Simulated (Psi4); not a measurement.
# Property calculation, with input and output: GeH5 (charge −1)

- system: GeH5, charge −1, SMILES [H][Ge-]([H])([H])([H])[H]
- method: wB97X-D/cc-pVTZ, RKS (Psi4 1.11)

The geometry comes from this level: GFN2-xTB.

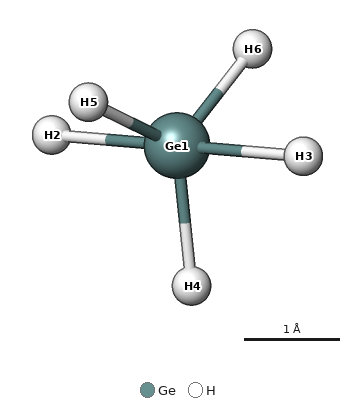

Figure 1. The structure as given in the input (ball-and-stick view, seen at a tilt; atoms are numbered from 1 in the order of the input). Sticks mark near contacts. Bond lengths as drawn: Ge–H 1.51 to 1.78 Å.

Input file (calc.inp):
```
memory 1.6 GB

molecule {
  -1 1
  Ge     0.000170    -0.001050     0.006590
  H     -0.023480    -0.005740     1.768690
  H      0.022000     0.009450    -1.774870
  H      1.514900     0.010990     0.015670
  H     -0.767040     1.304120     0.000050
  H     -0.746540    -1.317780    -0.016130
  symmetry c1
}

set {
  puream true
  scf_type pk
  dft_radial_points 75
  dft_spherical_points 302
}

e_tot, wfn = energy('wb97x-d/cc-pVTZ', return_wfn=True)
oeprop(wfn, 'DIPOLE', 'QUADRUPOLE', 'MULLIKEN_CHARGES', 'LOWDIN_CHARGES')
```

Machine: 1 thread of AMD EPYC (Zen 3), 16 GiB of memory available, shared host.

Launch command:
```bash
psi4 -n 1 calc.inp calc.out
```

The program's output:
```
Psi4 1.11 release

   => Loading Basis Set <=

    Name: CC-PVTZ
    Role: ORBITAL
    Keyword: BASIS

   => WB97X-D: Empirical Dispersion <=

    Chai and Head-Gordon Dispersion Correction

        s6 =       1.000000

         ---------------------------------------------------------
                                   SCF
                              RKS Reference
                        1 Threads,   1525 MiB Core
         ---------------------------------------------------------

  ==> Geometry <==

    Molecular point group: c1
    Full point group: C1

    Geometry (in Angstrom), charge = -1, multiplicity = 1:

       Center              X                  Y                   Z               Mass
    ------------   -----------------  -----------------  -----------------  -----------------
         GE           0.000012891330    -0.000080283626     0.000504676404    73.921177761000
         H           -0.023637108670    -0.004770283626     1.762604676404     1.007825032230
         H            0.021842891330     0.010419716374    -1.780955323596     1.007825032230
         H            1.514742891330     0.011959716374     0.009584676404     1.007825032230
         H           -0.767197108670     1.305089716374    -0.006035323596     1.007825032230
         H           -0.746697108670    -1.316810283626    -0.022215323596     1.007825032230

  Running in c1 symmetry.

  Rotational constants: A =      2.43177  B =      1.72132  C =      1.72070 [cm^-1]
  Rotational constants: A =  72902.50399  B =  51603.78275  C =  51585.27060 [MHz]
  Nuclear repulsion =   54.779714481381419

  Charge       = -1
  Multiplicity = 1
  Electrons    = 38
  Nalpha       = 19
  Nbeta        = 19

  ==> Algorithm <==

  SCF Algorithm Type is PK.
  DIIS enabled.
  MOM disabled.
  Fractional occupation disabled.
  Guess Type is SAD.
  Energy threshold   = 1.00e-06
  Density threshold  = 1.00e-06
  Integral threshold = 1.00e-12

  ==> Primary Basis <==

  Basis Set: CC-PVTZ
    Blend: CC-PVTZ
    Number of shells: 45
    Number of basis functions: 113
    Number of Cartesian functions: 124
    Spherical Harmonics?: true
    Max angular momentum: 3

  ==> DFT Potential <==

   => LibXC <=

    Version 7.1.2

   => Composite Functional: WB97X-D <=

    wB97X-D Hyb-GGA Exchange-Correlation Functional

    Deriv               =              1
    GGA                 =           TRUE
    Meta                =          FALSE

    Exchange Hybrid     =           TRUE
    MP2 Hybrid          =          FALSE

   => Exchange-Correlation Functionals <=

    1.0000   wB97X-D range-separated functional

   => Exact (HF) Exchange <=

    0.7780            HF,LR [omega = 0.2000]
    0.2220               HF

   => LibXC Density Thresholds  <==

    XC_HYB_GGA_XC_WB97X_D:  1.00E-14

   => Molecular Quadrature <=

    Radial Scheme          =       TREUTLER
    Pruning Scheme         =           NONE
    Nuclear Scheme         =       TREUTLER

    Blocking Scheme        =         OCTREE
    BS radius alpha        =              1
    Pruning alpha          =              1
    Radial Points          =             75
    Spherical Points       =            302
    Total Points           =         131188
    Total Blocks           =           1043
    Max Points             =            255
    Max Functions          =            113
    Weights Tolerance      =       1.00E-15

  ==> Integral Setup <==

  Using in-core PK algorithm.
   Calculation information:
      Number of atoms:                   6
      Number of AO shells:              45
      Number of primitives:            159
      Number of atomic orbitals:       124
      Number of basis functions:       113

      Integral cutoff                 1.00e-12
      Number of threads:                 1

  Performing in-core PK
  Using 62239383 doubles for integral storage.
  We computed 530889 shell quartets total.
  Whereas there are 536130 unique shell quartets.

  Computing range-separated integrals for PK
  We computed 530889 wK shell quartets total.
  Whereas there are 536130 wK unique shell quartets.

  ==> DiskJK: Disk-Based J/K Matrices <==

    J tasked:                  Yes
    K tasked:                  Yes
    wK tasked:                 Yes
    Omega:               2.000E-01
    Memory [MiB]:             1029
    Schwarz Cutoff:          1E-12

  Cached 25.0% of DFT collocation blocks in 0.098 [GiB].

  Minimum eigenvalue in the overlap matrix is 1.6739326807E-03.
  Reciprocal condition number of the overlap matrix is 3.0395775803E-04.
    Using symmetric orthogonalization.

  ==> Pre-Iterations <==

  SCF Guess: Superposition of Atomic Densities via on-the-fly atomic UHF (no occupation information).

   -------------------------
    Irrep   Nso     Nmo
   -------------------------
     A        113     113
   -------------------------
    Total     113     113
   -------------------------

  ==> Iterations <==

                        Total Energy        Delta E     RMS |[F,P]|

   @RKS iter SAD: -2076.64772696477985   -2.07665e+03   0.00000e+00
   @RKS iter   1: -2078.57861099270895   -1.93088e+00   2.03398e-02 DIIS/ADIIS
   @RKS iter   2: -2077.48025428744177    1.09836e+00   3.45870e-02 DIIS/ADIIS
   @RKS iter   3: -2080.02958566741199   -2.54933e+00   1.59578e-03 DIIS/ADIIS
   @RKS iter   4: -2080.04297791930594   -1.33923e-02   2.37511e-04 DIIS/ADIIS
   @RKS iter   5: -2080.04349206381630   -5.14145e-04   2.90463e-05 DIIS
   @RKS iter   6: -2080.04350839724293   -1.63334e-05   5.42716e-06 DIIS
   @RKS iter   7: -2080.04350951888591   -1.12164e-06   1.35238e-06 DIIS
   @RKS iter   8: -2080.04350958895884   -7.00729e-08   3.09559e-07 DIIS
  Energy and wave function converged.

  ==> Post-Iterations <==

   Electrons on quadrature grid:
      Ntotal   =   37.9999965960 ; deviation = -3.404e-06

    Orbital Energies [Eh]
    ---------------------

    Doubly Occupied:

       1A   -398.774783     2A    -49.724535     3A    -44.221863
       4A    -44.221859     5A    -44.221532     6A     -6.106846
       7A     -4.270618     8A     -4.270610     9A     -4.268919
      10A     -1.084420    11A     -1.084407    12A     -1.083549
      13A     -1.080513    14A     -1.080507    15A     -0.437405
      16A     -0.225169    17A     -0.225034    18A     -0.183293
      19A     -0.050440

    Virtual:

      20A      0.288436    21A      0.302324    22A      0.302380
      23A      0.392696    24A      0.414936    25A      0.414997
      26A      0.427692    27A      0.485944    28A      0.485959
      29A      0.492676    30A      0.528598    31A      0.573332
      32A      0.573391    33A      0.645582    34A      0.700411
      35A      0.765755    36A      0.765882    37A      0.891407
      38A      0.919911    39A      1.031913    40A      1.032707
      41A      1.074644    42A      1.075108    43A      1.149525
      44A      1.211721    45A      1.212946    46A      1.214774
      47A      1.299826    48A      1.300030    49A      1.356737
      50A      1.357060    51A      1.413276    52A      1.413305
      53A      1.480618    54A      1.531228    55A      1.555534
      56A      1.595461    57A      1.595677    58A      1.702977
      59A      1.717196    60A      1.718566    61A      1.773548
      62A      1.810154    63A      1.810716    64A      1.965969
      65A      2.017778    66A      2.018225    67A      2.353523
      68A      2.722146    69A      2.938863    70A      3.031459
      71A      3.127675    72A      3.128940    73A      3.454120
      74A      3.470898    75A      3.471055    76A      3.488509
      77A      3.488774    78A      3.529298    79A      3.531896
      80A      3.532128    81A      3.660066    82A      3.660232
      83A      3.716819    84A      3.717452    85A      3.728145
      86A      3.729316    87A      3.779453    88A      3.803913
      89A      3.937683    90A      3.973382    91A      3.973609
      92A      4.002857    93A      4.003843    94A      4.090558
      95A      4.178335    96A      4.179101    97A      4.185527
      98A      4.186233    99A      4.196737   100A      4.365486
     101A      4.365837   102A      4.421474   103A      4.425533
     104A      4.426629   105A      4.576604   106A      4.577233
     107A      4.607042   108A      4.728481   109A      4.867719
     110A      5.050251   111A      5.051423   112A      5.213082
     113A      5.462676

    Final Occupation by Irrep:
              A
    DOCC [    19 ]
    NA   [    19 ]
    NB   [    19 ]

  @RKS Final Energy: -2080.04350958895884

   => Energetics <=

    Nuclear Repulsion Energy =             54.7797144813814185
    One-Electron Energy =               -3015.0522310747469419
    Two-Electron Energy =                 940.5215903008700025
    DFT Exchange-Correlation Energy =     -60.2910876670738034
    Empirical Dispersion Energy =          -0.0014956293894727
    VV10 Nonlocal Energy =                  0.0000000000000000
    Total Energy =                      -2080.0435095889588411

Computation Completed

Properties will be evaluated at   0.000000,   0.000000,   0.000000 [a0]

Properties computed using the SCF density matrix

 Multipole Moments:

 ------------------------------------------------------------------------------------
     Multipole            Electronic (a.u.)      Nuclear  (a.u.)        Total (a.u.)
 ------------------------------------------------------------------------------------

 L = 1.  Multiply by 2.5417464519 to convert [e a0] to [Debye]
 Dipole X            :          0.0010925           -0.0010073            0.0000852
 Dipole Y            :         -0.0112829            0.0062730           -0.0050099
 Dipole Z            :          0.0973711           -0.0394329            0.0579382
 Magnitude           :                                                    0.0581545

 ------------------------------------------------------------------------------------

	total time  =         32 seconds =       0.53 minutes

Properties will be evaluated at   0.000000,   0.000000,   0.000000 [a0]
OEProp: No title given, name of density matrix used for the following properties is 'SCF density'

 Multipole Moments:

 ------------------------------------------------------------------------------------
     Multipole            Electronic (a.u.)      Nuclear  (a.u.)        Total (a.u.)
 ------------------------------------------------------------------------------------

 L = 1.  Multiply by 2.5417464519 to convert [e a0] to [Debye]
 Dipole X            :          0.0010925           -0.0010073            0.0000852
 Dipole Y            :         -0.0112829            0.0062730           -0.0050099
 Dipole Z            :          0.0973711           -0.0394329            0.0579382
 Magnitude           :                                                    0.0581545

 L = 2.  Multiply by 1.3450342976 to convert [e a0^2] to [Debye ang]
 Quadrupole XX       :        -32.4438412           12.2902833          -20.1535580
 Quadrupole XY       :          0.0010020            0.0016198            0.0026218
 Quadrupole XZ       :          0.2808460           -0.1600807            0.1207653
 Quadrupole YY       :        -32.4265952           12.2756177          -20.1509775
 Quadrupole YZ       :          0.0649766           -0.0195520            0.0454246
 Quadrupole ZZ       :        -52.3146486           22.4234555          -29.8911931
 Traceless XX        :          6.6178538           -3.3728356            3.2450182
 Traceless YY        :          6.6350998           -3.3875011            3.2475987
 Traceless ZZ        :        -13.2529536            6.7603367           -6.4926169

 ------------------------------------------------------------------------------------
  Mulliken Charges: (a.u.)
   Center  Symbol    Alpha    Beta     Spin     Total
       1    GE    15.76715 15.76715  0.00000  0.46570
       2     H     0.73688  0.73688  0.00000 -0.47376
       3     H     0.74228  0.74228  0.00000 -0.48455
       4     H     0.58463  0.58463  0.00000 -0.16926
       5     H     0.58456  0.58456  0.00000 -0.16911
       6     H     0.58451  0.58451  0.00000 -0.16902

   Total alpha = 19.00000, Total beta = 19.00000, Total charge = -1.00000

  Lowdin Charges: (a.u.)
   Center  Symbol    Alpha    Beta     Spin     Total
       1    GE    16.01870 16.01870  0.00000 -0.03740
       2     H     0.63052  0.63052  0.00000 -0.26104
       3     H     0.63417  0.63417  0.00000 -0.26833
       4     H     0.57215  0.57215  0.00000 -0.14430
       5     H     0.57226  0.57226  0.00000 -0.14452
       6     H     0.57220  0.57220  0.00000 -0.14441

  Total alpha = 19.00000, Total beta = 19.00000, Total charge = -1.00000

    Psi4 run time: 0:00:32.17
```

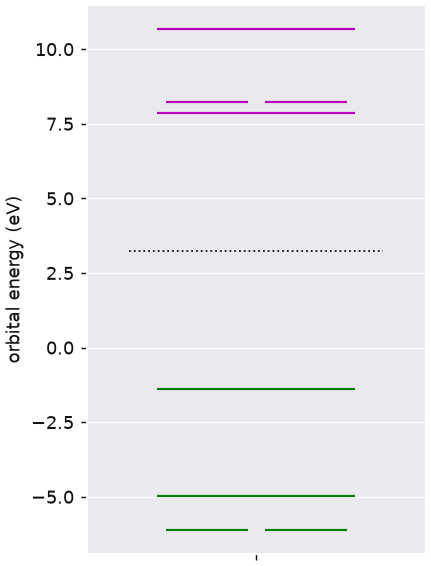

Figure 2. Orbital energies near the frontier; the dotted line parts filled from empty levels, and levels within 0.02 eV of each other stand side by side. Highest filled −1.37 eV, lowest empty 7.85 eV, 9.22 eV apart.

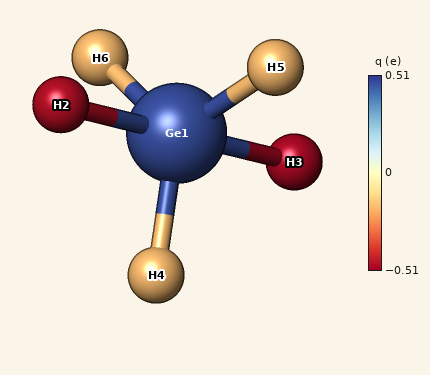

Figure 3. Mulliken charges, as the colour of each atom (ball-and-stick view, seen at a tilt; atoms are numbered from 1 in the order of the input). By element: Ge +0.47 and H −0.48 to −0.17 e.

Results in brief:

| quantity | value |
| --- | --- |
| outcome | converged |
| total energy | −2080.043510 hartree |
| dispersion energy | −0.001496 hartree |
| basis functions | 113 |
| HOMO | −1.37 eV |
| LUMO | 7.85 eV |
| wall time | 34 s |
| peak memory | 1.6 GiB |
